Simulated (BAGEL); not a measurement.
# C7H8 (toluene): HF/STO-3G (density fitting with cc-pvqz-jkfit)

What is the energy change on altering one bond length of C7H8 (toluene) at HF/STO-3G (density fitting with cc-pvqz-jkfit)? 

The calculation is run with BAGEL 1.2.2.

### 1 The molecule

The species is C7H8 (15 atoms), meant as a singlet with charge 0. As SMILES, `Cc1ccccc1`. The coordinates come from a PBE0-D4/def2-TZVP relaxation.

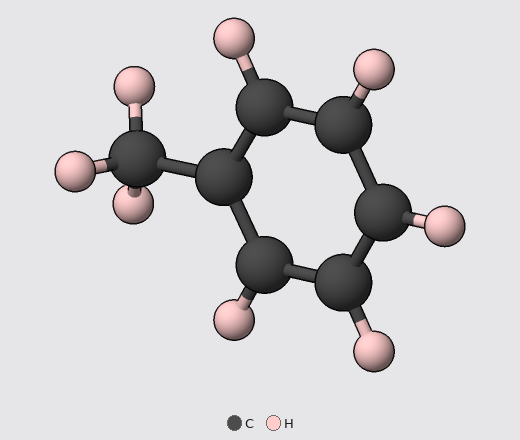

Viewed from a chosen angle; carbon dark grey, hydrogen pink.

### 2 A single-point energy at HF/STO-3G (density fitting with cc-pvqz-jkfit)

job.json

```json
{ "bagel" : [

{
  "title" : "molecule",
  "basis" : "sto-3g",
  "df_basis" : "cc-pvqz-jkfit",
  "angstrom" : true,
  "geometry" : [
    { "atom" : "C", "xyz" : [      -0.457970,      -0.224990,       2.156180 ] },
    { "atom" : "C", "xyz" : [      -0.161380,      -0.081260,       0.694530 ] },
    { "atom" : "C", "xyz" : [       0.613210,      -1.024790,       0.026050 ] },
    { "atom" : "C", "xyz" : [       0.913760,      -0.878850,      -1.319550 ] },
    { "atom" : "C", "xyz" : [       0.440750,       0.217790,      -2.024210 ] },
    { "atom" : "C", "xyz" : [      -0.335760,       1.163480,      -1.371560 ] },
    { "atom" : "C", "xyz" : [      -0.633070,       1.012320,      -0.025970 ] },
    { "atom" : "H", "xyz" : [      -0.475390,      -1.273890,       2.457720 ] },
    { "atom" : "H", "xyz" : [       0.304550,       0.276480,       2.760520 ] },
    { "atom" : "H", "xyz" : [      -1.421240,       0.219820,       2.412760 ] },
    { "atom" : "H", "xyz" : [       0.984260,      -1.888440,       0.568920 ] },
    { "atom" : "H", "xyz" : [       1.517110,      -1.627560,      -1.820660 ] },
    { "atom" : "H", "xyz" : [       0.671940,       0.332420,      -3.076920 ] },
    { "atom" : "H", "xyz" : [      -0.715780,       2.022180,      -1.913700 ] },
    { "atom" : "H", "xyz" : [      -1.244980,       1.755280,       0.475910 ] }
  ]
},

{
  "title" : "hf"
},

{
  "title" : "print",
  "file" : "orbitals.molden",
  "orbitals" : true
}

]}
```

The run is started by

```bash
$ BAGEL_NUM_THREADS=1 BAGEL job.json > job.out
```

The program printed:

```text
* using 1 threads per process

  ===============================================================
  ===============================================================

  *** Geometry ***

  { "atom" : "C", "xyz" : [     -0.865438,     -0.425169,      4.074590 ] },
  { "atom" : "C", "xyz" : [     -0.304964,     -0.153559,      1.312471 ] },
  { "atom" : "C", "xyz" : [      1.158799,     -1.936572,      0.049227 ] },
  { "atom" : "C", "xyz" : [      1.726756,     -1.660786,     -2.493588 ] },
  { "atom" : "C", "xyz" : [      0.832897,      0.411563,     -3.825203 ] },
  { "atom" : "C", "xyz" : [     -0.634494,      2.198659,     -2.591873 ] },
  { "atom" : "C", "xyz" : [     -1.196329,      1.913008,     -0.049076 ] },
  { "atom" : "H", "xyz" : [     -0.898357,     -2.407303,      4.644418 ] },
  { "atom" : "H", "xyz" : [      0.575516,      0.522471,      5.216627 ] },
  { "atom" : "H", "xyz" : [     -2.685754,      0.415400,      4.559456 ] },
  { "atom" : "H", "xyz" : [      1.859982,     -3.568634,      1.075103 ] },
  { "atom" : "H", "xyz" : [      2.866922,     -3.075643,     -3.440549 ] },
  { "atom" : "H", "xyz" : [      1.269783,      0.628183,     -5.814536 ] },
  { "atom" : "H", "xyz" : [     -1.352628,      3.821366,     -3.616369 ] },
  { "atom" : "H", "xyz" : [     -2.352671,      3.316998,      0.899340 ] },

  Number of auxiliary basis functions:     1150

  Since a DF basis is specified, we compute 2- and 3-index integrals:
    o Being stored without compression. Storage requirement is 0.017 GB

  Number of basis functions:       43
  Number of electrons      :       50

    * METHOD: MOLECULE                             3.33

  *** RHF ***

  === Nuclear Repulsion ===
   270.3618079966

      * DIIS with orbital gradients will be used.

  === RHF iteration (sto-3g) ===
      0       -266.43270893          0.00631473           0.15
      1       -266.47232455          0.00164217           0.15
      2       -266.47486982          0.00042033           0.15
      3       -266.47496839          0.00005016           0.14
      4       -266.47496978          0.00000882           0.15
      5       -266.47496983          0.00000229           0.16
      6       -266.47496984          0.00000061           0.15
      7       -266.47496984          0.00000021           0.14
      8       -266.47496984          0.00000006           0.14
      9       -266.47496984          0.00000003           0.14
     10       -266.47496984          0.00000001           0.16
     11       -266.47496984          0.00000001           0.15
    * SCF iteration converged.

    * Permanent dipole moment:
           (    0.012129,     0.004278,    -0.100857) a.u.

    * METHOD: HF                                   2.11

    * METHOD: PRINT                                0.00

  ===============================================================
```

Run time: 6 s. Hardware: 1 thread of Intel Xeon Platinum 8259CL at 2.50GHz (Skylake/Cascade Lake), shared host; peak memory 0.15 GiB.

### 3 The distorted shape

job.json

```json
{ "bagel": [

{
  "title": "molecule",
  "basis": "sto-3g",
  "df_basis": "cc-pvqz-jkfit",
  "angstrom": true,
  "geometry": [
    { "atom": "C", "xyz": [       0.697947,      -0.758759,       1.848286 ] },
    { "atom": "C", "xyz": [       0.994537,      -0.615029,       0.386636 ] },
    { "atom": "C", "xyz": [       1.769127,      -1.558559,      -0.281844 ] },
    { "atom": "C", "xyz": [       2.069677,      -1.412619,      -1.627444 ] },
    { "atom": "C", "xyz": [       1.596667,      -0.315979,      -2.332104 ] },
    { "atom": "C", "xyz": [       0.820157,       0.629711,      -1.679454 ] },
    { "atom": "C", "xyz": [       0.522847,       0.478551,      -0.333864 ] },
    { "atom": "H", "xyz": [       0.680527,      -1.807659,       2.149826 ] },
    { "atom": "H", "xyz": [       1.460467,      -0.257289,       2.452626 ] },
    { "atom": "H", "xyz": [      -1.421240,       0.219820,       2.412760 ] },
    { "atom": "H", "xyz": [       2.140177,      -2.422209,       0.261026 ] },
    { "atom": "H", "xyz": [       2.673027,      -2.161329,      -2.128554 ] },
    { "atom": "H", "xyz": [       1.827857,      -0.201349,      -3.384814 ] },
    { "atom": "H", "xyz": [       0.440137,       1.488411,      -2.221594 ] },
    { "atom": "H", "xyz": [      -0.089063,       1.221511,       0.168016 ] }
  ]
},

{
  "title": "hf"
},

{
  "title": "print",
  "file": "orbitals.molden",
  "orbitals": true
}

]}
```

The run is started by

```bash
$ BAGEL_NUM_THREADS=1 BAGEL job.json > job.out
```

The program printed:

```text
* using 1 threads per process

  ===============================================================
  ===============================================================

  *** Geometry ***

  { "atom" : "C", "xyz" : [      1.318929,     -1.433847,      3.492754 ] },
  { "atom" : "C", "xyz" : [      1.879403,     -1.162236,      0.730636 ] },
  { "atom" : "C", "xyz" : [      3.343166,     -2.945250,     -0.532608 ] },
  { "atom" : "C", "xyz" : [      3.911123,     -2.669463,     -3.075423 ] },
  { "atom" : "C", "xyz" : [      3.017263,     -0.597114,     -4.407038 ] },
  { "atom" : "C", "xyz" : [      1.549872,      1.189981,     -3.173708 ] },
  { "atom" : "C", "xyz" : [      0.988038,      0.904330,     -0.630912 ] },
  { "atom" : "H", "xyz" : [      1.286010,     -3.415980,      4.062582 ] },
  { "atom" : "H", "xyz" : [      2.759883,     -0.486206,      4.634791 ] },
  { "atom" : "H", "xyz" : [     -2.685754,      0.415400,      4.559456 ] },
  { "atom" : "H", "xyz" : [      4.044348,     -4.577312,      0.493268 ] },
  { "atom" : "H", "xyz" : [      5.051289,     -4.084320,     -4.022384 ] },
  { "atom" : "H", "xyz" : [      3.454149,     -0.380494,     -6.396371 ] },
  { "atom" : "H", "xyz" : [      0.831738,      2.812689,     -4.198204 ] },
  { "atom" : "H", "xyz" : [     -0.168305,      2.308321,      0.317504 ] },

  Number of auxiliary basis functions:     1150

  Since a DF basis is specified, we compute 2- and 3-index integrals:
    o Being stored without compression. Storage requirement is 0.017 GB

  Number of basis functions:       43
  Number of electrons      :       50

    * METHOD: MOLECULE                             3.02

  *** RHF ***

  === Nuclear Repulsion ===
   267.1198651580

      * DIIS with orbital gradients will be used.

  === RHF iteration (sto-3g) ===
      0       -266.02805160          0.01142208           0.15
      1       -266.08451349          0.01061719           0.14
      2       -266.15150378          0.00139299           0.14
      3       -266.15320424          0.00030843           0.14
      4       -266.15327689          0.00010323           0.14
      5       -266.15328659          0.00003731           0.15
      6       -266.15328851          0.00001159           0.14
      7       -266.15328872          0.00000315           0.14
      8       -266.15328873          0.00000160           0.14
      9       -266.15328873          0.00000057           0.14
     10       -266.15328874          0.00000020           0.14
     11       -266.15328874          0.00000007           0.14
     12       -266.15328874          0.00000003           0.16
     13       -266.15328874          0.00000001           0.14
     14       -266.15328874          0.00000001           0.14
    * SCF iteration converged.

    * Permanent dipole moment:
           (   -0.348772,     0.122881,     0.134367) a.u.

    * METHOD: HF                                   2.50

    * METHOD: PRINT                                0.00

  ===============================================================
```

Run time: 6 s. Hardware: 1 thread of Intel Xeon Platinum 8259CL at 2.50GHz (Skylake/Cascade Lake), shared host; peak memory 0.15 GiB.

### 4 Outcome

Level: HF/STO-3G (density fitting with cc-pvqz-jkfit).

| quantity | value |
| --- | --- |
| first shape: total energy | -266.47497 Eh |
| first shape: dipole moment | 0.26 D |
| first shape: HOMO energy | -7.33 eV |
| first shape: LUMO energy | 7.37 eV |
| first shape: HOMO–LUMO gap | 14.70 eV |
| distorted shape: total energy | -266.15329 Eh |
| distorted shape: dipole moment | 1.00 D |
| distorted shape: HOMO energy | -5.93 eV |
| distorted shape: LUMO energy | 3.23 eV |
| distorted shape: HOMO–LUMO gap | 9.16 eV |
| energy change with the C1–H10 bond stretched from 1.092 to 2.401 Å | 8.753 eV |

One bond (distorted shape) is far stretched, which a spin-restricted single reference describes badly; a broken-symmetry solution may lie lower. With the C1–H10 bond stretched from 1.092 to 2.401 Å the energy rises by 8.75 eV (845 kJ/mol). The first shape isn't relaxed at this level, so the change isn't measured from a minimum. A restricted reference can't describe the breaking bond well at this length. The minimal basis adds a large error of its own.
